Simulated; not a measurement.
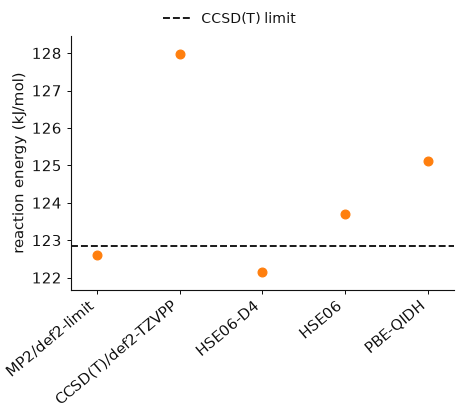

Electronic reaction energy of CH₆B₂O (CBBO) + CH₄ (C) → C₂H₈B₂ (CBBC) + H₂O (O) (SMILES in brackets) at several levels (functionals in def2-TZVPP unless a basis is named), isolated molecules at PBE0-D4 triple-zeta geometries, minima by their frequencies, no zero-point or thermal terms. The line is frozen-core CCSD(T) at the basis limit (MP2 extrapolated from triple and quadruple zeta, plus CCSD(T) less MP2 in a smaller set). PBE-QIDH holds a correlation term that converges slowly with the basis, so part of the distance to the limit is basis error. No dispersion term is added to HSE06 and PBE-QIDH. The distance of CCSD(T)/def2-TZVPP to the limit includes basis error. The limit lies 5.1 kJ/mol from CCSD(T)/def2-TZVPP, so the line itself is uncertain by a part of that.

> Which level comes closest to the line (CCSD(T) limit), and which misses most?

Closest MP2/def2-limit (122.6 kJ/mol), against 122.8 kJ/mol; farthest CCSD(T)/def2-TZVPP (128.0 kJ/mol).

> What range do the values span, the line included?

From 122.1 kJ/mol (HSE06-D4) to 128.0 kJ/mol (CCSD(T)/def2-TZVPP).

Caveats: one conformer of each flexible molecule.
